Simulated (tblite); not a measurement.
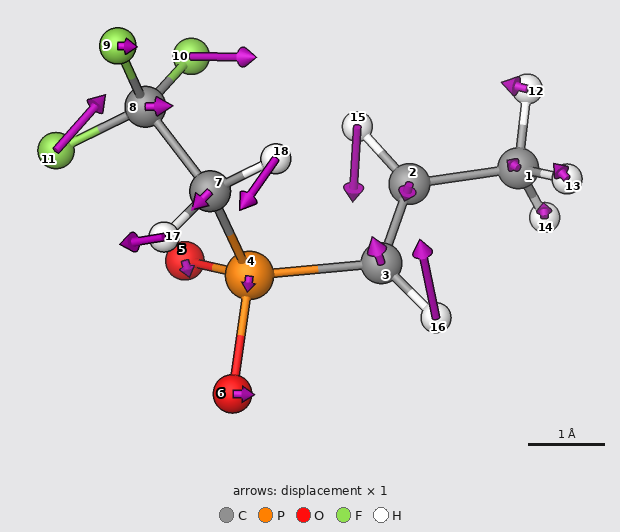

A relaxation of C$_{5}$H$_{7}$F$_{3}$O$_{2}$P (charge −1). The starting structure is drawn; purple arrows show the displacements, at their true length. The two geometries are superimposed by the best rigid fit.

A ball-and-stick model, seen at a tilt.

Level of theory: GFN2-xTB geometry optimisation, gas phase (tblite). 

Q: What did the optimiser do to the structure, and how much energy did it gain?

A: The atom that moves furthest after the best rigid fit is H16 (1.33 Å). By element the largest moves are H 1.33 Å, F 1.13 Å, C 0.46 Å, O 0.31 Å, P 0.24 Å. Near-neighbour distances that change, for instance: P4–O6 1.701 → 1.489 Å, P4–C7 1.812 → 1.906 Å, C8–F11 1.399 → 1.333 Å, C1–H13 1.123 → 1.089 Å. Bond angles that change, for instance: C3–P4–C7 111.7° → 99.1°, O5–P4–O6 108.8° → 120.3°, F9–C8–F10 113.4° → 103.4°. Groups turn about C1–C2 by about 45°, C3–P4 by about 45°, P4–C7 by about 40°. Over 162 geometry steps the energy falls by 38.4 kcal/mol.

Time and hardware: the GFN2-xTB geometry optimisation behind this (18 atoms in its input) took 1.4 s (wall time) on one thread of Arm Neoverse V1, with a peak memory of 0.18 GiB. The host was shared with other jobs.
